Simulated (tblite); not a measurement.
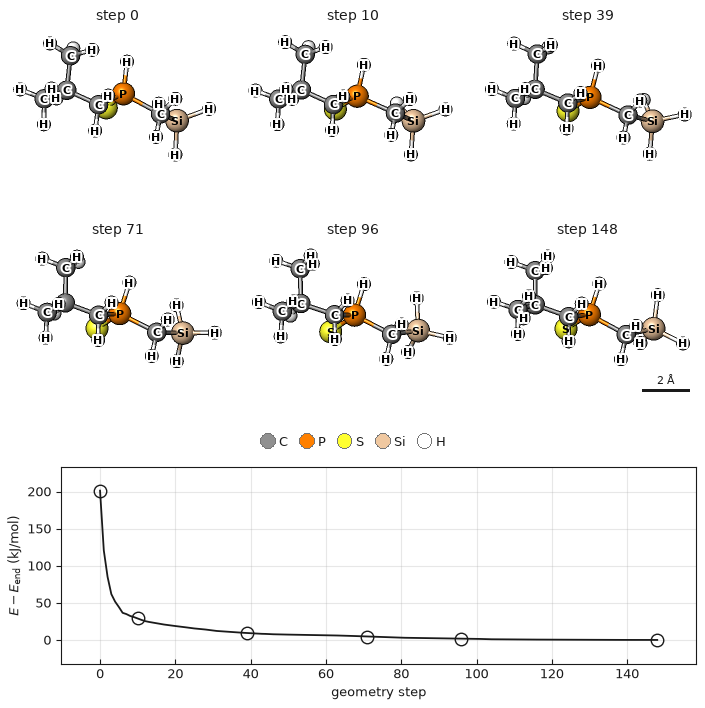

Frames of a relaxation of C5H15PSSi, marked on the history of the run. A ball-and-stick model, seen at a tilt.

Method: tblite 0.8.0, GFN2-xTB geometry optimisation, gas phase. 

### What happens along the run?

After 148 geometry steps the energy has fallen by 201.2 kJ/mol. The atom that moves furthest after the best rigid fit is an H atom (1.81 Å). Largest moves by element: H 1.81 Å, S 0.61 Å, P 0.41 Å, C 0.40 Å, Si 0.38 Å. Near-neighbour distances that change, for instance: S–Si 3.088 → 3.780 Å, P–S 1.731 → 1.930 Å, C–Si 1.868 → 1.912 Å, C–P 1.799 → 1.841 Å. Bond angles that change, for instance: C–P–H 112.4° → 100.7°, C–P–H 112.6° → 102.7°, C–P–S 106.8° → 115.3°. Among other motions, groups turn about C–Si by about 45°, C–C by about 30°, C–P by about 30°. From step 0 to 10: the S atom moves most (0.33 Å), energy −172.2 kJ/mol. From step 10 to 39: H atoms move most (0.54 Å), energy −19.6 kJ/mol. From step 39 to 71: an H atom moves most (0.50 Å), energy −4.84 kJ/mol. From step 71 to 96: an H atom moves most (0.50 Å), energy −2.67 kJ/mol. From step 96 to 148: H atoms move most (0.41 Å), energy −1.83 kJ/mol.

```
step  E − E(0), kJ/mol
   0              0.00
   1            -80.53
   2           -116.12
   3           -139.40
   4           -149.52
   5           -156.78
   6           -164.63
   7           -166.32
   8           -168.84
   9           -170.35
  10           -172.25
  17           -180.41
  25           -185.66
  32           -189.44
  39           -191.82
  46           -193.52
  54           -194.40
  61           -194.95
  68           -195.97
  75           -197.34
  83           -198.40
  90           -198.93
  97           -199.43
 104           -200.26
 112           -200.58
 119           -200.76
 126           -200.88
 133           -201.05
 141           -201.14
 148           -201.17
```

Time and hardware: the GFN2-xTB geometry optimisation behind this (23 atoms in its input) took 1.6 s on one thread of Arm Neoverse V1, with a peak memory of 0.18 GiB. The host was shared with other jobs, which can slow a run.
